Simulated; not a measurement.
# Work function of Al(100) against the slab's thickness (PBEsol, PAW set soft_1)

How thick must a slab of Al(100) be for a steady work function?

All values are computed: unnamed code, PBEsol, plane waves, PAW set soft_1, scalar-relativistic unless marked; slabs or sheets with vacuum, the vacuum level from the planar mean of the electrostatic potential. 1×1 cells on a fixed bulk lattice, outer layers relaxed.

```
layers  thickness (Å)  work function (eV)
     4            6.2                4.29
     5            8.2                4.34
     6           10.2                4.31
     7           12.2                4.30
     8              ?                   ?
    10           18.4                4.35
```

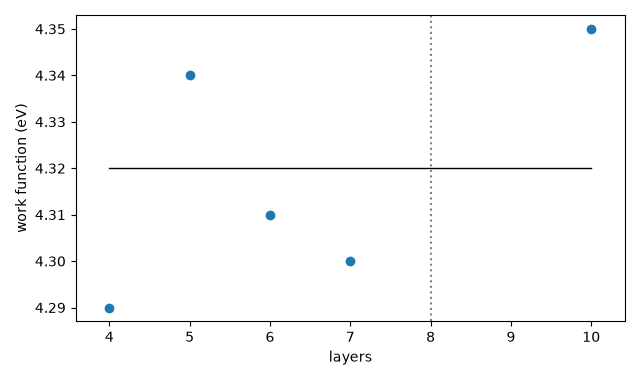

The shown rows (points), the fit (line) and the place of the withheld row (dotted).

**Fit.** The shown values lie within 0.03 eV of their mean, 4.32 eV, with no steady drift. The mean serves as the estimate. Confinement across the slab splits the bands into subbands, and the work function moves a little each time one crosses the Fermi level.

**The withheld row.** The prediction is the mean = 4.32 eV. The run gave thickness 14.2 Å, work function 4.30 eV. The miss in work function is -0.02 eV, within the scatter of the fitted rows.

The k-mesh adds scatter of its own.

Wall times in the study that this comes from, which may hold more runs than are used here (PBEsol, Al, cutoff 420 eV), on shared hosts:

| run | atoms | k-mesh | hardware | wall time |
| --- | --- | --- | --- | --- |
| relaxation of atoms | 4 | 10×10×1 | 4 threads of AMD EPYC 9R14 (Zen 4) | 2.2 s |
| SCF, states at listed k-points and DOS | 4 | 14×14×1 | 4 threads of AMD EPYC 9R14 (Zen 4) | 1.8 s |
| relaxation of atoms | 5 | 10×10×1 | 4 threads of Intel Xeon Platinum 8488C (Sapphire Rapids) | 4 s |
| SCF, states at listed k-points and DOS | 5 | 14×14×1 | 4 threads of Intel Xeon Platinum 8488C (Sapphire Rapids) | 2.1 s |
| relaxation of atoms | 6 | 10×10×1 | 4 threads of Arm Neoverse V1 | 3.4 s |
| SCF, states at listed k-points and DOS | 6 | 14×14×1 | 4 threads of Arm Neoverse V1 | 4.8 s |
| relaxation of atoms | 7 | 10×10×1 | 4 threads of Arm Neoverse V1 | 3.8 s |
| SCF, states at listed k-points and DOS | 7 | 14×14×1 | 4 threads of Arm Neoverse V1 | 5.5 s |
| relaxation of atoms | 8 | 10×10×1 | 4 threads of Arm Neoverse V1 | 4.1 s |
| SCF, states at listed k-points and DOS | 8 | 14×14×1 | 4 threads of Arm Neoverse V1 | 6.7 s |
| relaxation of atoms | 10 | 10×10×1 | 4 threads of Arm Neoverse V1 | 6 s |
| SCF, states at listed k-points and DOS | 10 | 14×14×1 | 4 threads of Arm Neoverse V1 | 9.2 s |

[Logs are printed without paths, hosts, clocks, repeated set-up lines and the standing remarks that a program may print on its own settings, such as how far it seeks lower states.]
